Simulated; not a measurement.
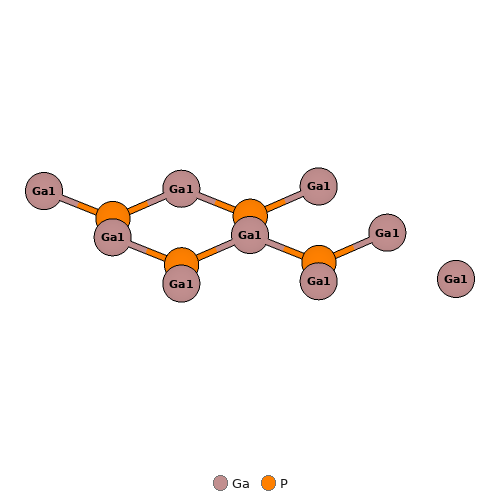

The system is CO on a two-dimensional sheet of GaP of the honeycomb type (2 atoms of substrate and one adsorbate in a 1 × 1 cell); the picture shows it without the atoms that are moved over the map. 
- CO is moved over the surface cell; relaxed at each place: the height of the adsorbate's atoms; substrate rigid; the origin of the map has the adsorbate above Ga1.
- Places are given modulo a cell vector. The map is drawn in real space over the plane of the surface.
- Grid: 6 × 6 points; 10 points were computed and 26 follow by symmetry.
- All energies are given in meV relative to the lowest grid point.
- The relaxed height changes by up to 0.9 Å between neighbouring points. With one adsorbate in each 1 × 1 cell, its nearest image is 3.9 Å away, so neighbouring adsorbates interact.
- All numbers below come from an electronic-structure code, DFT PBE+D3(BJ), scalar-relativistic, plane waves, PAW. Settings: cutoff 420 eV, k-mesh 9×9×1, gaussian smearing 0.05 eV, no spin polarisation.

Range: position of C3 along the first surface vector from 0.000 to 0.833; position of C3 along the second surface vector from 0.000 to 0.833.

Question: What landscape does the calculation give?

Answer: The lowest grid point is at the top site over a surface Ga atom, (0/6, 0/6) of the cell vectors. The highest grid point, the top site over a surface P atom, (2/6, 4/6) of the cell vectors, lies 82 meV above the lowest.

```
second ↓, first →  0/6  1/6  2/6  3/6  4/6  5/6
              5/6   38   65   77   77   65   38
              4/6   59   77   82   77   59   38
              3/6   65   77   77   65   36   36
              2/6   59   65   59   36   11   36
              1/6   38   38   38   36   36   38
              0/6    0   38   59   65   59   38
```

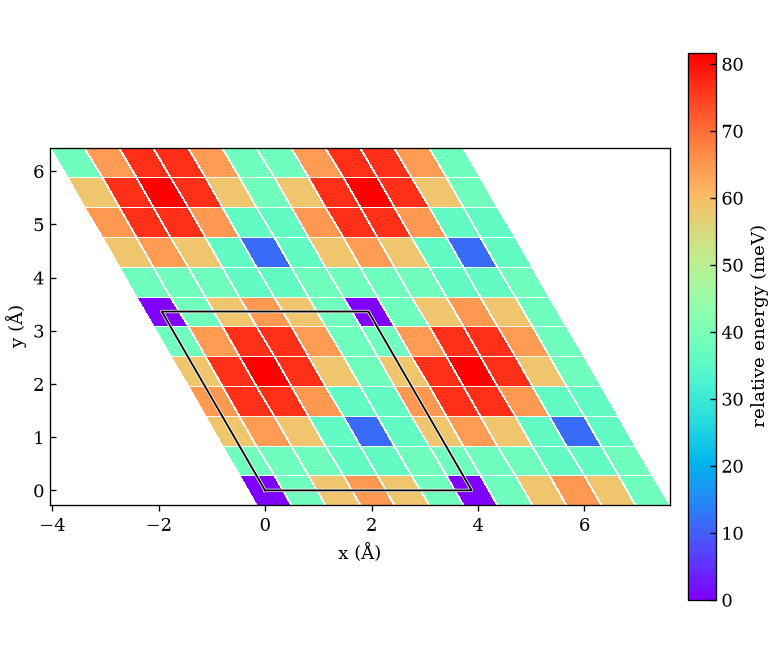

The picture shows one coloured cell a grid point, the outline of one cell of the 2 × 2 shown.

The whole map (10 points run) took 15 min on 1 thread of Intel(R) Xeon(R) Platinum 8488C (Sapphire Rapids), with other jobs on the host.

PAW datasets: the set soft_1.
